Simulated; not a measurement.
# Nudged elastic band, with input and output: C$_{2}$H$_{5}$NOSSe

System: C$_{2}$H$_{5}$NOSSe.
Method: RKS PBE0-D4/def2-SVP.

It belongs to a series of runs on one base structure; here: band between the two ends. Figures and captions count atoms from 1; the log counts them from 0 in places.

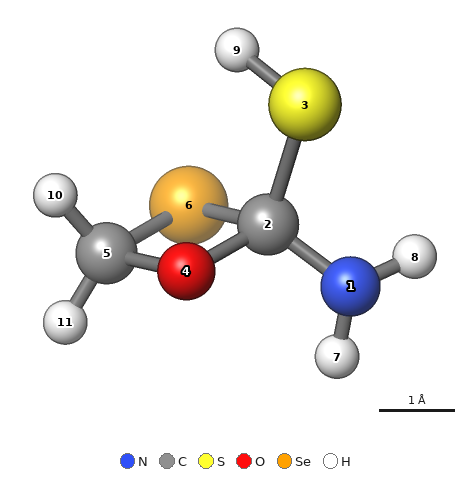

Fig. 1: The starting structure (ball-and-stick view, seen at a tilt; atoms are numbered from 1 in the order of the input).

**Input file**
```yaml
crystal:
  periodic: [false, false, false]
  atoms:
    - { symbol: "N", position_ang: [-1.666012, -0.652207, 0.285136] }
    - { symbol: C, position_ang: [-0.500733, 0.089728, 0.202203] }
    - { symbol: S, position_ang: [-0.907518, 1.785776, 0.758748] }
    - { symbol: O, position_ang: [0.032035, -0.019223, -1.083604] }
    - { symbol: C, position_ang: [1.411051, -0.216841, -0.878997] }
    - { symbol: Se, position_ang: [1.285888, -0.585233, 1.040641] }
    - { symbol: H, position_ang: [-1.560095, -1.606898, -0.043452] }
    - { symbol: H, position_ang: [-2.154875, -0.582614, 1.170122] }
    - { symbol: H, position_ang: [0.345605, 2.09928, 1.143158] }
    - { symbol: H, position_ang: [1.998695, 0.691136, -1.093098] }
    - { symbol: H, position_ang: [1.781457, -1.060005, -1.480156] }
basis:
  gaussian: { orbitals: def2-SVP }
hamiltonian:
  xc: pbe0
  dispersion: d4
neb:
  order_check: false
  images: 4
  f_tol: 0.03
  max_iterations: 34
  climbing: false
  final_atoms:
    - { symbol: "N", position_ang: [-1.51180762, -0.78367491, 0.63734196] }
    - { symbol: C, position_ang: [-0.40215999, 0.04752681, 0.44658975] }
    - { symbol: S, position_ang: [-0.81608526, 1.63103086, 1.23917015] }
    - { symbol: O, position_ang: [0.03697336, 0.23556429, -0.89676006] }
    - { symbol: C, position_ang: [1.37127179, -0.20919096, -0.88049405] }
    - { symbol: Se, position_ang: [1.31692637, -0.83340441, 0.98122141] }
    - { symbol: H, position_ang: [-1.36118024, -1.70870003, 0.24409044] }
    - { symbol: H, position_ang: [-2.36767591, -0.36719847, 0.27482863] }
    - { symbol: H, position_ang: [0.15783877, 2.33051808, 0.62175627] }
    - { symbol: H, position_ang: [2.09217256, 0.61096785, -1.03263317] }
    - { symbol: H, position_ang: [1.54922416, -1.01054009, -1.61441034] }
  initial_path:
    images:
      - { positions_ang: [[-1.666012, -0.652207, 0.285136], [-0.500733, 0.089728, 0.202203], [-0.907518, 1.785776, 0.758748], [0.032035, -0.019223, -1.083604], [1.411051, -0.216841, -0.878997], [1.285888, -0.585233, 1.040641], [-1.560095, -1.606898, -0.043452], [-2.154875, -0.582614, 1.170122], [0.345605, 2.09928, 1.143158], [1.998695, 0.691136, -1.093098], [1.781457, -1.060005, -1.480156]] }
      - { positions_ang: [[-1.59982374, -0.73847902, 0.31804843], [-0.47597215, 0.0972797, 0.23635457], [-0.91230576, 1.75991389, 0.85476438], [0.05323953, 0.09854536, -1.06596411], [1.37134221, -0.22307603, -0.85962967], [1.24300154, -0.58932455, 1.05709863], [-1.52798483, -1.57741934, -0.17944575], [-2.12326867, -0.62405656, 1.17763835], [0.34936084, 2.19260711, 0.97803372], [2.02629462, 0.64107146, -1.05404166], [1.6616144, -1.09416301, -1.44215587]] }
      - { positions_ang: [[-1.53363547, -0.82475105, 0.35096085], [-0.45121129, 0.1048314, 0.27050613], [-0.91709352, 1.73405177, 0.95078076], [0.07444406, 0.21631373, -1.04832423], [1.33163343, -0.22931105, -0.84026235], [1.20011507, -0.59341609, 1.07355626], [-1.49587466, -1.54794068, -0.3154395], [-2.09166234, -0.66549912, 1.1851547], [0.35311669, 2.28593421, 0.81290944], [2.05389423, 0.59100691, -1.01498533], [1.54177181, -1.12832103, -1.40415574]] }
      - { positions_ang: [[-1.5027946, -0.85104463, 0.42140204], [-0.43149669, 0.09639116, 0.31938348], [-0.89880697, 1.70310274, 1.04686519], [0.07543173, 0.26727118, -1.01095544], [1.32367759, -0.22778105, -0.84056176], [1.20632274, -0.64305038, 1.06167235], [-1.45609171, -1.56830109, -0.25793101], [-2.13422252, -0.62241601, 1.00609603], [0.31556344, 2.33218183, 0.70862909], [2.07258974, 0.57497328, -1.00289236], [1.49532524, -1.11842805, -1.43100661]] }
      - { positions_ang: [[-1.50730111, -0.81735977, 0.529372], [-0.41682834, 0.07195899, 0.38298662], [-0.85744612, 1.6670668, 1.14301767], [0.05620254, 0.25141773, -0.95385775], [1.34747469, -0.218486, -0.8605279], [1.26162456, -0.73822739, 1.02144688], [-1.40863597, -1.63850056, -0.00692028], [-2.25094922, -0.49480724, 0.64046233], [0.23670111, 2.33134995, 0.66519268], [2.08238115, 0.59297056, -1.01776277], [1.5222747, -1.06448407, -1.52270847]] }
      - { positions_ang: [[-1.51180762, -0.78367491, 0.63734196], [-0.40215999, 0.04752681, 0.44658975], [-0.81608526, 1.63103086, 1.23917015], [0.03697336, 0.23556429, -0.89676006], [1.37127179, -0.20919096, -0.88049405], [1.31692637, -0.83340441, 0.98122141], [-1.36118024, -1.70870003, 0.24409044], [-2.36767591, -0.36719847, 0.27482863], [0.15783877, 2.33051808, 0.62175627], [2.09217256, 0.61096785, -1.03263317], [1.54922416, -1.01054009, -1.61441034]] }
```

Run as:
```bash
dft run input.yaml --threads 2 --pin off --max-ram 3072MiB --backend cpu --events-out ev --progress --plain --runs-dir out
```

**Log**
```
Engine: dft, aarch64-unknown-linux-gnu
Functional definition: PBE0
  parameter a = 0.25
  parameter kappa = 0.804
  parameter beta = 0.06672455060314922
  exchange = (1 - a)*pbe_x(kappa = kappa, mu = beta*pi^2/3) + a*exact_x
  correlation = pbe_c(beta = beta)
1410 factors; integrals over basis functions are off by at most 3.8e-4 eV
mean field evaluation 1: about -81837.6353 eV, gradient 5.1e1 eV
mean field evaluation 2: about -81828.2318 eV, gradient 8.0e1 eV
mean field evaluation 4: about -81842.8655 eV, gradient 4.5e0 eV
mean field evaluation 8: about -81842.9494 eV, gradient 5.7e-1 eV
mean field evaluation 16: about -81842.9501 eV, gradient 6.0e-5 eV
mean field -81842.95011875 eV, -3007.6729417199 hartree, gradient 6.0e-5 eV, S^2 0.000000; 0 other end points of the search recorded, 0 dependent functions left out
the calculation of the forces begins
reference -81842.95014267 eV, -3007.6729425990 hartree; 41, 41 occupied and 90, 90 virtual orbitals, 1410 factors
1410 factors; integrals over basis functions are off by at most 5.8e-4 eV
mean field evaluation 32: about -81842.9351 eV, gradient 1.9e-4 eV
mean field -81842.93507254 eV, -3007.6723887821 hartree, gradient 3.7e-5 eV, S^2 0.000000; 0 other end points of the search recorded, 0 dependent functions left out
[... from here on the field's lines of each further geometry are left out, up to the last ...]
NEB iter   1: max|band force component| = 1.628e1 eV/Å  barrier→ = 1.5933 eV  barrier← = 1.5784 eV  Δτ_max = 0.1923 Å  (168 SCF iters)
NEB iter   2: max|band force component| = 2.430e0 eV/Å  barrier→ = 0.3700 eV  barrier← = 0.3551 eV  Δτ_max = 0.1984 Å  (121 SCF iters)
NEB iter   3: max|band force component| = 9.221e-1 eV/Å  barrier→ = 0.2000 eV  barrier← = 0.1851 eV  Δτ_max = 0.1363 Å  (119 SCF iters)
NEB iter   4: max|band force component| = 3.363e-1 eV/Å  barrier→ = 0.1560 eV  barrier← = 0.1410 eV  Δτ_max = 0.1050 Å  (123 SCF iters)
NEB iter   5: max|band force component| = 3.090e-1 eV/Å  barrier→ = 0.1450 eV  barrier← = 0.1301 eV  Δτ_max = 0.0270 Å  (123 SCF iters)
NEB iter   6: max|band force component| = 9.527e-2 eV/Å  barrier→ = 0.1417 eV  barrier← = 0.1268 eV  Δτ_max = 0.0136 Å  (128 SCF iters)
NEB iter   7: max|band force component| = 4.150e-2 eV/Å  barrier→ = 0.1412 eV  barrier← = 0.1263 eV  Δτ_max = 0.0104 Å  (115 SCF iters)
the calculation of the forces begins
reference -81842.89472860 eV, -3007.6709061695 hartree; 41, 41 occupied and 90, 90 virtual orbitals, 1410 factors
1410 factors; integrals over basis functions are off by at most 3.1e-4 eV
mean field evaluation 352: about -81837.3896 eV, gradient 5.2e1 eV
mean field -81842.80983304 eV, -3007.6677863154 hartree, gradient 1.8e-5 eV, S^2 0.000000; 1 other end points of the search recorded, 0 dependent functions left out
the calculation of the forces begins
reference -81842.80985710 eV, -3007.6677871993 hartree; 41, 41 occupied and 90, 90 virtual orbitals, 1410 factors
NEB iter   8: max|band force component| = 2.516e-2 eV/Å  barrier→ = 0.1411 eV  barrier← = 0.1262 eV  Δτ_max = 0.0000 Å  (218 SCF iters)
```

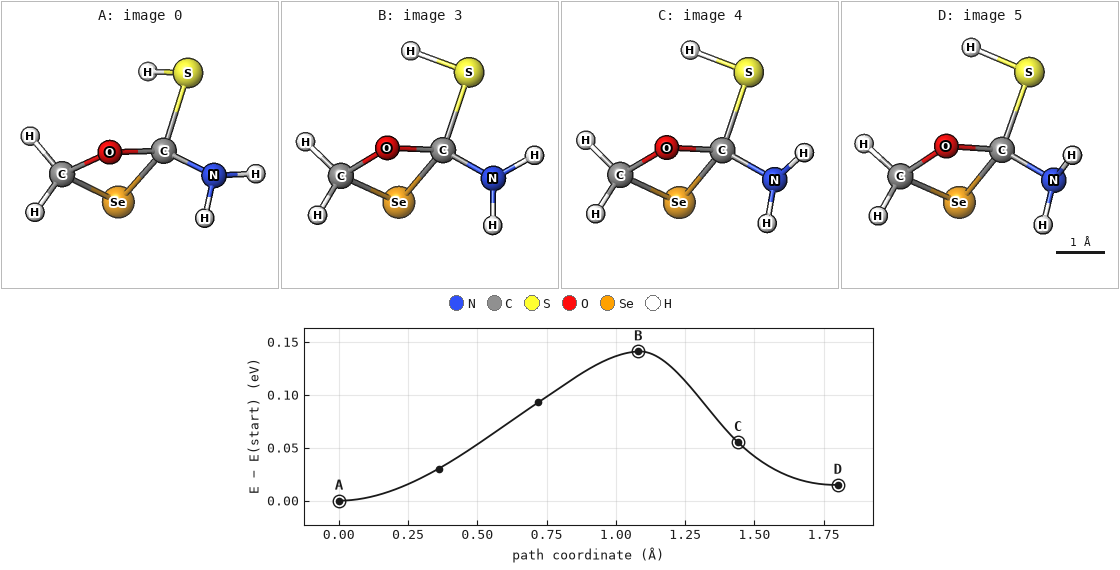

Fig. 2: Images of the last band (counted from 0; ball-and-stick, seen at a tilt) above the energy along the path; the line is a cubic interpolation that uses the forces. The highest image is number 3, 0.141 eV above the start and 0.126 eV above the end; the end lies 0.015 eV above the start. The path is 1.80 Å long. The band converged in 8 iterations.

```
Total energy: -81843.09712843 eV, -3007.6783442260 hartree
Atom 0 at    -1.572240    -0.746567     0.387192 Å, force    -0.012910     0.002451    -0.003854 eV/Å
Atom 1 at    -0.442927     0.040392     0.324669 Å, force    -0.007249    -0.022376    -0.003792 eV/Å
Atom 2 at    -0.852088     1.627642     1.125060 Å, force    -0.003524     0.007975    -0.003033 eV/Å
Atom 3 at     0.081970     0.207283    -0.981015 Å, force     0.001775     0.008923    -0.014356 eV/Å
Atom 4 at     1.428563    -0.186037    -0.881214 Å, force    -0.002629    -0.006707     0.004911 eV/Å
Atom 5 at     1.297464    -0.825317     0.963221 Å, force     0.008091     0.005036     0.004555 eV/Å
Atom 6 at    -1.480835    -1.740861     0.238189 Å, force     0.008353     0.001023    -0.003248 eV/Å
Atom 7 at    -2.429889    -0.396980     0.786697 Å, force     0.000964     0.003757     0.013433 eV/Å
Atom 8 at     0.233825     2.274786     0.659746 Å, force     0.004207    -0.002374     0.004360 eV/Å
Atom 9 at     2.126085     0.661122    -0.991010 Å, force     0.000536     0.001950     0.002713 eV/Å
Atom 10 at     1.675570    -0.972564    -1.610835 Å, force     0.002387     0.000343    -0.001688 eV/Å
Dipole moment:    -0.030192    -0.154716    -0.055933 e Å
this run last wrote the band of iteration 8 to [file]
```

**The last band as extended XYZ (Å, eV, eV/Å)**
```
11
Properties=species:S:1:pos:R:3:forces:R:3 image=0 energy=-81843.23819
N    -1.6660   -0.6522    0.2851   -0.0048  -0.0010   0.0039
C    -0.5007    0.0897    0.2022    0.0056  -0.0004  -0.0001
S    -0.9075    1.7858    0.7587   -0.0074  -0.0013  -0.0002
O     0.0320   -0.0192   -1.0836   -0.0021  -0.0012  -0.0036
C     1.4111   -0.2168   -0.8790    0.0003  -0.0001   0.0019
Se    1.2859   -0.5852    1.0406   -0.0003  -0.0002  -0.0017
H    -1.5601   -1.6069   -0.0435    0.0025   0.0032  -0.0002
H    -2.1549   -0.5826    1.1701   -0.0017  -0.0007  -0.0014
H     0.3456    2.0993    1.1432    0.0059   0.0022   0.0015
H     1.9987    0.6911   -1.0931    0.0007   0.0005   0.0000
H     1.7815   -1.0600   -1.4802    0.0012  -0.0009  -0.0001
11
Properties=species:S:1:pos:R:3:forces:R:3 image=1 energy=-81843.20798
N    -1.6575   -0.6761    0.2739   -0.0229   0.0213  -0.0024
C    -0.4962    0.0817    0.2353   -0.0019  -0.0083  -0.0255
S    -0.9200    1.7317    0.8935   -0.0074   0.0328  -0.0520
O     0.0487    0.0821   -1.0533   -0.0151  -0.0270  -0.0186
C     1.4145   -0.2064   -0.8692   -0.0023  -0.0099   0.0015
Se    1.2672   -0.6845    1.0225    0.0026   0.0419   0.0205
H    -1.5120   -1.6521    0.0358   -0.0062   0.0196  -0.0490
H    -2.2218   -0.5581    1.1074    0.0420  -0.0361   0.0528
H     0.3506    2.1774    0.9304    0.0210  -0.0262   0.0676
H     2.0573    0.6755   -1.0290   -0.0218   0.0054  -0.0131
H     1.7349   -1.0283   -1.5266    0.0121  -0.0135   0.0183
11
Properties=species:S:1:pos:R:3:forces:R:3 image=2 energy=-81843.14529
N    -1.6290   -0.7072    0.2867   -0.0490   0.0379  -0.0561
C    -0.4753    0.0622    0.2726   -0.0147  -0.0138  -0.0337
S    -0.8957    1.6718    1.0237   -0.0210   0.0310  -0.0477
O     0.0696    0.1605   -1.0183   -0.0109  -0.0131  -0.0214
C     1.4235   -0.1950   -0.8732    0.0036  -0.0123   0.0072
Se    1.2753   -0.7684    0.9909   -0.0008   0.0328   0.0205
H    -1.4826   -1.7018    0.1578    0.0071   0.0168  -0.0345
H    -2.3235   -0.4834    0.9877    0.0527  -0.0509   0.1003
H     0.3003    2.2349    0.7676    0.0340  -0.0200   0.0519
H     2.1019    0.6654   -0.9997   -0.0127   0.0037  -0.0013
H     1.7008   -0.9961   -1.5751    0.0117  -0.0122   0.0148
11
Properties=species:S:1:pos:R:3:forces:R:3 image=3 energy=-81843.09710
N    -1.5722   -0.7466    0.3872   -0.0129   0.0025  -0.0039
C    -0.4429    0.0404    0.3247   -0.0072  -0.0224  -0.0038
S    -0.8521    1.6276    1.1251   -0.0035   0.0080  -0.0030
O     0.0820    0.2073   -0.9810    0.0018   0.0089  -0.0144
C     1.4286   -0.1860   -0.8812   -0.0026  -0.0067   0.0049
Se    1.2975   -0.8253    0.9632    0.0081   0.0050   0.0046
H    -1.4808   -1.7409    0.2382    0.0084   0.0010  -0.0032
H    -2.4299   -0.3970    0.7867    0.0010   0.0038   0.0134
H     0.2338    2.2748    0.6597    0.0042  -0.0024   0.0044
H     2.1261    0.6611   -0.9910    0.0005   0.0019   0.0027
H     1.6756   -0.9726   -1.6108    0.0024   0.0003  -0.0017
11
Properties=species:S:1:pos:R:3:forces:R:3 image=4 energy=-81843.18287
N    -1.5230   -0.7895    0.5937    0.0392  -0.0351   0.1825
C    -0.4187    0.0265    0.3901    0.0188  -0.0221   0.0534
S    -0.8299    1.6294    1.1534    0.0260   0.0024   0.0325
O     0.0481    0.1791   -0.9493   -0.0313  -0.0154   0.0255
C     1.4052   -0.1896   -0.8792   -0.0220  -0.0042  -0.0011
Se    1.3126   -0.8235    0.9734    0.0180   0.0018   0.0000
H    -1.4617   -1.7150    0.1870    0.0188   0.0185  -0.0437
H    -2.4359   -0.3538    0.5325   -0.0053   0.0407  -0.2054
H     0.2230    2.2851    0.6265   -0.0063   0.0053  -0.0230
H     2.0885    0.6684   -0.9985   -0.0348   0.0073  -0.0103
H     1.6574   -0.9742   -1.6089   -0.0211   0.0008  -0.0104
11
Properties=species:S:1:pos:R:3:forces:R:3 image=5 energy=-81843.22326
N    -1.5118   -0.7837    0.6373    0.0107  -0.0025  -0.0045
C    -0.4022    0.0475    0.4466   -0.0035   0.0037  -0.0036
S    -0.8161    1.6310    1.2392   -0.0025  -0.0108  -0.0034
O     0.0370    0.2356   -0.8968    0.0088   0.0109  -0.0028
C     1.3713   -0.2092   -0.8805   -0.0040  -0.0048   0.0064
Se    1.3169   -0.8334    0.9812   -0.0001   0.0003   0.0047
H    -1.3612   -1.7087    0.2441    0.0003  -0.0005   0.0042
H    -2.3677   -0.3672    0.2748   -0.0059   0.0050   0.0034
H     0.1578    2.3305    0.6218    0.0025  -0.0023  -0.0008
H     2.0922    0.6110   -1.0326   -0.0054   0.0000  -0.0035
H     1.5492   -1.0105   -1.6144   -0.0009   0.0011   0.0000
```

**Summary**

```json
{"quantity": "outcome", "value": "converged"}
{"quantity": "highest image above the start", "value": "0.141 eV"}
{"quantity": "highest image above the end", "value": "0.126 eV"}
{"quantity": "hardware", "value": "2 threads of Arm Neoverse N1, 16 GiB of memory available, shared host"}
{"quantity": "wall time", "value": "5.3 min (CPU time 10 min)"}
{"quantity": "peak memory", "value": "0.37 GiB"}
```

**Remarks**

Whether the highest image is a saddle point, and of what order, was not checked.
